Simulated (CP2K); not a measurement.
# r2SCAN/def2-SVP run of C3H8S (1-propanethiol)

What is the energy change on altering one bond length of C3H8S (1-propanethiol) at r2SCAN/def2-SVP? 

The calculation is run with CP2K 2026.2.

## Step 1: The system as given

The species is C3H8S (12 atoms), meant as a singlet with charge 0. As SMILES, `CCCS`. Geometry: relaxed at PBE0-D4/def2-TZVP. This is one conformer, not always the lowest.

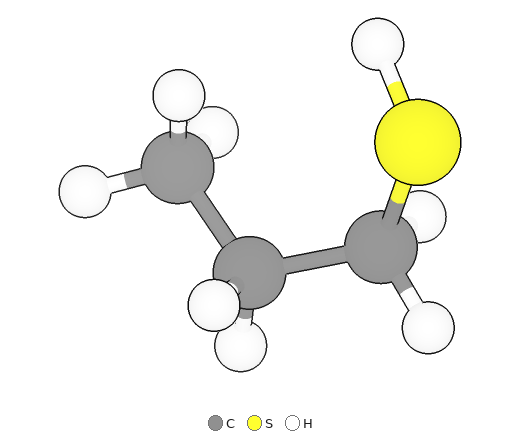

The structure, seen from a chosen angle (carbon grey, sulfur yellow, hydrogen white).

## Step 2: A single-point energy at r2SCAN/def2-SVP

Contents of molecule.xyz:

```xyz
12

C     -1.283300    -0.379200    -0.272800
C      0.045200    -0.724800     0.373600
C      1.180600     0.206600    -0.015700
S      1.010700     1.918500     0.559900
H     -1.199600    -0.359800    -1.363700
H     -1.640700     0.599300     0.056300
H     -2.049500    -1.112000    -0.012100
H      0.337600    -1.742000     0.086700
H     -0.058900    -0.723300     1.462800
H      2.117600    -0.129200     0.434600
H      1.332400     0.212800    -1.097800
H      0.025600     2.287900    -0.272500
```

Contents of run.inp:

```
&GLOBAL
 PROJECT run
 RUN_TYPE ENERGY
 PRINT_LEVEL MEDIUM
&END GLOBAL

&FORCE_EVAL
 METHOD Quickstep
 &DFT
  BASIS_SET_FILE_NAME ./def2_svp.basis
  POTENTIAL_FILE_NAME POTENTIAL
  CHARGE 0
  MULTIPLICITY 1
  ! Quickstep
  &QS
   METHOD GAPW
   EPS_DEFAULT 1.0E-10
  &END QS
  &MGRID
   CUTOFF 280
   REL_CUTOFF 50
   NGRIDS 4
  &END MGRID
  ! no periodic images
  &POISSON
   PERIODIC NONE
   POISSON_SOLVER MULTIPOLE
  &END POISSON
  &SCF
   SCF_GUESS ATOMIC
   EPS_SCF 1.0E-07
   MAX_SCF 150
   ADDED_MOS 3
   &DIAGONALIZATION
    ALGORITHM STANDARD
   &END DIAGONALIZATION
   &MIXING
    METHOD PULAY_MIXING
    ALPHA 0.2
    NBUFFER 4
   &END MIXING
  &END SCF
  &XC
   &XC_FUNCTIONAL
    &MGGA_X_R2SCAN
    &END MGGA_X_R2SCAN
    &MGGA_C_R2SCAN
    &END MGGA_C_R2SCAN
   &END XC_FUNCTIONAL
  &END XC
  &PRINT
   &MOMENTS
    PERIODIC F
    REFERENCE COM
    MAX_MOMENT 1
   &END MOMENTS
   &MO ON
    ENERGIES T
    OCCUPATION_NUMBERS T
    NDIGITS 6
    &EACH
     QS_SCF 0
    &END EACH
    ADD_LAST NUMERIC
   &END MO
   &LOWDIN ON
   &END LOWDIN
   &HIRSHFELD OFF
   &END HIRSHFELD
  &END PRINT
 &END DFT
 &SUBSYS
  ! vacuum box
  &CELL
   ABC [angstrom] 11.2 11 9.8
   PERIODIC NONE
  &END CELL
  &TOPOLOGY
   COORD_FILE_NAME molecule.xyz
   COORD_FILE_FORMAT XYZ
   &CENTER_COORDINATES
   &END CENTER_COORDINATES
  &END TOPOLOGY
  &KIND C
   BASIS_SET def2-SVP
   POTENTIAL ALL
   LEBEDEV_GRID 194
   RADIAL_GRID 100
  &END KIND
  &KIND S
   BASIS_SET def2-SVP
   POTENTIAL ALL
   LEBEDEV_GRID 194
   RADIAL_GRID 100
  &END KIND
  &KIND H
   BASIS_SET def2-SVP
   POTENTIAL ALL
   LEBEDEV_GRID 194
   RADIAL_GRID 100
  &END KIND
 &END SUBSYS
&END FORCE_EVAL
```

Run with:

```
$ OMP_NUM_THREADS=1 cp2k.psmp run.inp > run.out
```

The program printed:

```text
CP2K| version string:                                       CP2K version 2026.2
[...]
 GLOBAL| Method name                                                        CP2K
[...]
 GLOBAL| Run type                                                         ENERGY
[...]
 DFT| Spin restricted Kohn-Sham (RKS) calculation                            RKS
 DFT| Multiplicity                                                             1
[...]
 DFT| Charge                                                                   0
[...]
 FUNCTIONAL| MGGA_X_R2SCAN:
[...]
 FUNCTIONAL| MGGA_C_R2SCAN:
[...]
 QS| Method:                                                                GAPW
[...]
 QS| Density cutoff [a.u.]:                                                140.0
[...]
 QS| Relative density cutoff [a.u.]:                                        25.0
[...]
                             - Atoms:                                         12
[...]
                             - Spherical basis functions:                    100
[...]
 Number of electrons:                                                         42
[...]
     1 NoMix/Diag. 0.20E+00    1.8     0.52200734      -517.5352570007 -5.18E+02
[...]
    28 Pulay/Diag. 0.20E+00    2.0     0.00000004      -517.0073823495  3.25E-08
  *** SCF run converged in    28 steps ***
[...]
  Overlap energy of the core charge distribution:               0.00000609479832
  Self energy of the core charge distribution:               -270.56552365694881
  Core Hamiltonian energy:                                   -246.01907251523872
  Hartree energy:                                              79.87004345256697
  Exchange-correlation energy:                                -12.06791564264350
[...]
                     Mulliken Population Analysis
 #  Atom  Element  Kind  Atomic population                           Net charge
       1     C        1          6.074215                             -0.074215
       2     C        1          6.031670                             -0.031670
       3     C        1          6.157064                             -0.157064
       4     S        2         16.136671                             -0.136671
       5     H        3          0.969523                              0.030477
       6     H        3          0.969465                              0.030535
       7     H        3          0.957731                              0.042269
       8     H        3          0.966088                              0.033912
       9     H        3          0.962959                              0.037041
      10     H        3          0.923164                              0.076836
      11     H        3          0.930060                              0.069940
      12     H        3          0.921390                              0.078610
[...]
  Dipole moment [Debye]
    X= -0.5781087E+00 Y= -0.1262578E+01 Z= -0.9835595E+00  Total=      1.7016761
 ENERGY| Total FORCE_EVAL ( QS ) energy [hartree]           -517.007382349520867
[...]
```

Run time: 57 s. Hardware: 1 thread of Arm Neoverse V1, shared host; peak memory 0.94 GiB.

## Step 3: The distorted shape at the same level

Contents of molecule.inp:

```
&global
   project molecule
   run_type ENERGY
   print_level MEDIUM
&end global

&force_eval
   method QUICKSTEP
   &dft
      basis_set_file_name ./def2_svp.basis
      potential_file_name POTENTIAL
      charge 0
      multiplicity 1
      ! Quickstep
      &qs
         method GAPW
         eps_default 1.0E-10
      &end qs
      &mgrid
         cutoff 280
         rel_cutoff 50
         ngrids 4
      &end mgrid
      ! cluster boundary conditions
      &poisson
         periodic NONE
         poisson_solver MULTIPOLE
      &end poisson
      &scf
         scf_guess ATOMIC
         eps_scf 1.0E-07
         max_scf 150
         added_mos 5
         &diagonalization
            algorithm STANDARD
         &end diagonalization
         &mixing
            method PULAY_MIXING
            alpha 0.3
            nbuffer 4
         &end mixing
      &end scf
      ! exchange and correlation
      &xc
         &xc_functional
            &mgga_x_r2scan
            &end mgga_x_r2scan
            &mgga_c_r2scan
            &end mgga_c_r2scan
         &end xc_functional
      &end xc
      ! extra output
      &print
         &moments
            periodic F
            reference COM
            max_moment 1
         &end moments
         &mo ON
            energies T
            occupation_numbers T
            ndigits 6
            &each
               qs_scf 0
            &end each
            add_last NUMERIC
         &end mo
         &lowdin ON
         &end lowdin
         &hirshfeld OFF
         &end hirshfeld
         &mo_molden ON
            ndigits 8
         &end mo_molden
      &end print
   &end dft
   &subsys
      ! vacuum box
      &cell
         abc [angstrom] 11.2 11 10.4
         periodic NONE
      &end cell
      &coord
         SCALED T
         C    0.38237946   0.44071364   0.49522755
         C    0.50099554   0.40929545   0.55738139
         C    0.60237054   0.49396818   0.51994870
         S    0.58720089   0.64959545   0.57529486
         H    0.39358920   0.44335909   0.33788784
         H    0.35046875   0.52966818   0.52687178
         H    0.31396875   0.37409545   0.52029486
         H    0.52710268   0.31682273   0.52979486
         H    0.49170089   0.40943182   0.66211216
         H    0.68603125   0.46344091   0.56324678
         H    0.61592411   0.49453182   0.41590062
         H    0.49924554   0.68317727   0.49525639
      &end coord
      &kind C
         basis_set def2-SVP
         potential ALL
         lebedev_grid 194
         radial_grid 100
      &end kind
      &kind S
         basis_set def2-SVP
         potential ALL
         lebedev_grid 194
         radial_grid 100
      &end kind
      &kind H
         basis_set def2-SVP
         potential ALL
         lebedev_grid 194
         radial_grid 100
      &end kind
   &end subsys
&end force_eval
```

Run with:

```
$ OMP_NUM_THREADS=1 cp2k.psmp -i molecule.inp > molecule.out 2>&1
```

The program printed:

```text
CP2K| version string:                                       CP2K version 2026.2
[...]
 GLOBAL| Method name                                                        CP2K
[...]
 GLOBAL| Run type                                                         ENERGY
[...]
 DFT| Spin restricted Kohn-Sham (RKS) calculation                            RKS
 DFT| Multiplicity                                                             1
[...]
 DFT| Charge                                                                   0
[...]
 FUNCTIONAL| MGGA_X_R2SCAN:
[...]
 FUNCTIONAL| MGGA_C_R2SCAN:
[...]
 QS| Method:                                                                GAPW
[...]
 QS| Density cutoff [a.u.]:                                                140.0
[...]
 QS| Relative density cutoff [a.u.]:                                        25.0
[...]
                             - Atoms:                                         12
[...]
                             - Spherical basis functions:                    100
[...]
 Number of electrons:                                                         42
[...]
     1 NoMix/Diag. 0.30E+00    1.9     0.50431069      -517.3812540910 -5.17E+02
[...]
    26 Pulay/Diag. 0.30E+00    2.1     0.00000007      -516.9364396219 -1.26E-07
  *** SCF run converged in    26 steps ***
[...]
  Overlap energy of the core charge distribution:               0.00000530920172
  Self energy of the core charge distribution:               -270.56552365694881
  Core Hamiltonian energy:                                   -246.33025626436299
  Hartree energy:                                              80.13792563296613
  Exchange-correlation energy:                                -11.93470074060163
[...]
                     Mulliken Population Analysis
 #  Atom  Element  Kind  Atomic population                           Net charge
       1     C        1          6.147189                             -0.147189
       2     C        1          6.008256                             -0.008256
       3     C        1          6.147568                             -0.147568
       4     S        2         16.139499                             -0.139499
       5     H        3          0.997513                              0.002487
       6     H        3          0.947596                              0.052404
       7     H        3          0.936390                              0.063610
       8     H        3          0.956844                              0.043156
       9     H        3          0.953341                              0.046659
      10     H        3          0.922852                              0.077148
      11     H        3          0.925896                              0.074104
      12     H        3          0.917056                              0.082944
[...]
  Dipole moment [Debye]
    X= -0.4560384E+00 Y= -0.1272837E+01 Z= -0.2960202E+00  Total=      1.3840927
 ENERGY| Total FORCE_EVAL ( QS ) energy [hartree]           -516.936439621916861
[...]
```

Wall time 55 s (1 thread of Arm Neoverse V1, shared host); peak memory 1 GiB.

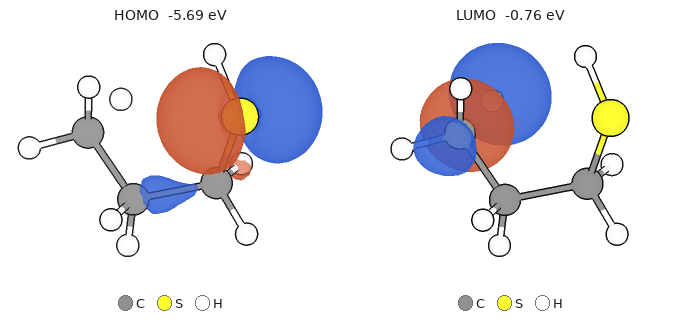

Frontier orbitals of this run, surfaces at ±0.2 Å^-3/2.

## Step 4: Summary of results

Level: r2SCAN/def2-SVP.

| quantity | value |
| --- | --- |
| first shape: total energy | -517.00738 Eh |
| first shape: dipole moment | 1.70 D |
| first shape: HOMO energy | -5.62 eV |
| first shape: LUMO energy | 0.59 eV |
| first shape: HOMO–LUMO gap | 6.22 eV |
| distorted shape: total energy | -516.93644 Eh |
| distorted shape: dipole moment | 1.38 D |
| distorted shape: HOMO energy | -5.69 eV |
| distorted shape: LUMO energy | -0.76 eV |
| distorted shape: HOMO–LUMO gap | 4.93 eV |
| energy change with the C1–H5 bond stretched from 1.094 to 1.641 Å | 1.930 eV |

**Reading.** With the C1–H5 bond stretched from 1.094 to 1.641 Å the energy rises by 1.93 eV (45 kcal/mol). The first shape isn't relaxed at this level, so the change isn't measured from a minimum.
